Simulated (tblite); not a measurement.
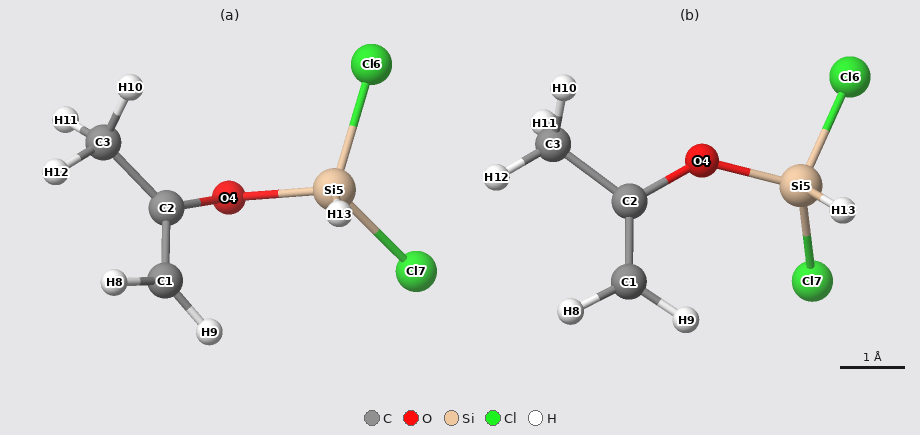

The structure of C3H6Cl2OSi before (left) and after (right) a relaxation, at one scale.

A ball-and-stick model, seen at a tilt.

Theory: GFN2-xTB geometry optimisation, gas phase (tblite 0.8.0). 

Question: Summarise the run.

Answer: O4 moves most after the best rigid fit: 1.10 Å. Largest moves by element: O 1.10 Å, Cl 1.03 Å, H 0.69 Å, C 0.36 Å, Si 0.15 Å. Some distances before and after: O4–Si5 1.755 → 1.614 Å, Si5–Cl6 2.078 → 1.997 Å, Si5–Cl7 2.095 → 2.014 Å, C3–H12 1.120 → 1.085 Å. Bond angles that change, for instance: C2–O4–Si5 115.5° → 136.6°, C3–C2–O4 123.4° → 111.7°, C1–C2–C3 117.5° → 125.2°. Among other motions, groups turn about O4–Si5 by about 75°, C2–O4 by about 70°. After 97 geometry steps the energy has fallen by 19.7 kcal/mol. The run took 1.3 s on 1 thread of Arm Neoverse N1 (shared host).
